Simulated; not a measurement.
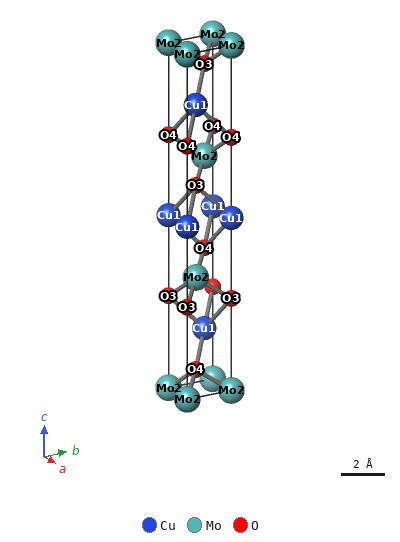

*The structure as given in the input (ball-and-stick view of the cell 3 times as large as that of the calculation, set on its symmetry axes, seen slightly off an axis; atoms are numbered from 1 in the order of the input).*

Single-point calculation of CuMoO2 (part 1 of 3)

System: CuMoO2 (R-3m, 4 atoms in the cell).
Method: DFT PBE+U, scalar-relativistic, plane waves, PAW, Ueff = 2 eV on Mo atom 2 d, spin-polarised.

The structure was built on a prototype by a generator; it need not be a known phase. It belongs to a series of runs on one base structure; here: random orbitals: harmonics, high filling. Figures and captions count atoms from 1; the log counts them from 0 in places.

What the program printed
```
Warning: crystal.symmetry: narrowed to the stabiliser of the occupation matrices — unitary ops 12 → 4; lowered by the specified shell (site 1, l: d); largest admitted image defect 4.4e-16, smallest excluded 7.1e-1 — at a splitting's scale: the group the occupation matrices' own texture admits
basis.fft_grid_basis auto: the FFT boxes are laid along the combinations [[1, -1, 0], [0, 1, 0], [0, -1, 1]] of the cell's own vectors, 3.002, 5.718 and 3.002 Å long. The dense box has 24×40×24 points. Along the cell's own vectors, as sized, it would have 40×40×40, 2.78 times as many. Of the 12 symmetry operations that the crystal satisfies within crystal.symmetry.tolerance (time reversal apart; of a slab, those that keep its plane) the dense box along the cell's own vectors carries 12, and the one as laid loses 8 of those. basis.fft_grid_basis: typed keeps the cell's own vectors: state it where this run's energies or levels are differenced outside the engine with another run's, or held beside a run that keeps those vectors. Those combinations have planes normal to reciprocal vector 3, as the cell's own vectors have. Each planar average written beside output.write_density, output.write_potential has a row for each plane of the box: 24. The volumetric files lie along those combinations, not along the cell's own vectors: a cube or XSF file states them, and fields.json those of NumPy files.
Cu: projections on atomic orbitals take those of the free atom [Ne] 3s2 3p6 3d10 4s1, of charge +0.00 (hamiltonian.pseudopotentials.projection_atoms); the dataset's partial waves leave at most 2.0e-6 of an orbital's norm unspanned inside its sphere
Mo: projections on atomic orbitals take those of the free atom [Ar 3d10] 4s2 4p6 4d5 5s1, of charge +0.00 (hamiltonian.pseudopotentials.projection_atoms); the dataset's partial waves leave at most 6.0e-6 of an orbital's norm unspanned inside its sphere
O: projections on atomic orbitals take those of the free atom [He] 2s2 2p4, of charge +0.00 (hamiltonian.pseudopotentials.projection_atoms); the dataset's partial waves leave at most 1.9e-8 of an orbital's norm unspanned inside its sphere
Engine: dft, aarch64-unknown-linux-gnu
Pseudopotentials: kind: paw
Pseudopotential: Cu, paw, valence charge 19, recommended cutoff 420 eV (normal), Cu.paw
Pseudopotential: Mo, paw, valence charge 14, recommended cutoff 420 eV (normal), Mo.paw
Pseudopotential: O, paw, valence charge 6, recommended cutoff 420 eV (normal), O.paw
Functional definition: PBE
  parameter kappa = 0.804
  parameter beta = 0.06672455060314922
  exchange = pbe_x(kappa = kappa, mu = beta*pi^2/3)
  correlation = pbe_c(beta = beta)
Crystal: 4 atoms, lattice volume = 42.524 Å³
Basis set: ecut = 420 eV, 799 PW (Γ), FFT grids on a1−a2, a2, −a2+a3, exchange–correlation on 48×80×48 points (8 copies of the dense FFT grid, shifted against one another)
Bands: 29, of which v1, the nominal top of the filled ones, is band 23 counted from 1 (22 counted from 0)
Symmetry: 4 space group operations
k-points: 100 of 343
Non-local potential: Cu, projectors of the file, l = 0: 3, l = 1: 2, l = 2: 3, l = 3: 1
Non-local potential: Mo, projectors of the file, l = 0: 3, l = 1: 2, l = 2: 2, l = 3: 1
Non-local potential: O, projectors of the file, l = 0: 2, l = 1: 2, l = 2: 1
PAW form: soft (Blöchl's): semilocal exchange-correlation on the pseudo side does not see the compensation charge
PAW one-centre angular grid: Cu, 590 points (default); XC on 64 Gauss nodes
PAW one-centre angular grid: Mo, 590 points (default); XC on 64 Gauss nodes
PAW one-centre angular grid: O, 110 points (default); XC on 64 Gauss nodes
Initial density: superposition of atomic densities (chi_scale 0.1, normalization cell, long waves kept (reshape's long-wave potential 0.26 eV rms))
Starting moments: Σ|m| = 3 μB on 1 of 4 sites
Initial wavefunctions: pseudopotential atomic-orbital guess
Functional: x = pbe(κ = 0.804, μ = 0.2195149727645171), c = pbe(β = 0.06672455060314922)
```

The run behind this (4 atoms in its input) took 59 s (wall time) on 2 threads of Arm Neoverse N1, with a peak memory of 0.55 GiB. Launch command: `dft run input.yaml --threads 2 --pin off --max-ram 3072MiB --backend cpu --events-out ev --progress --plain --runs-dir out`. The host was shared with other jobs. The program was a development build.
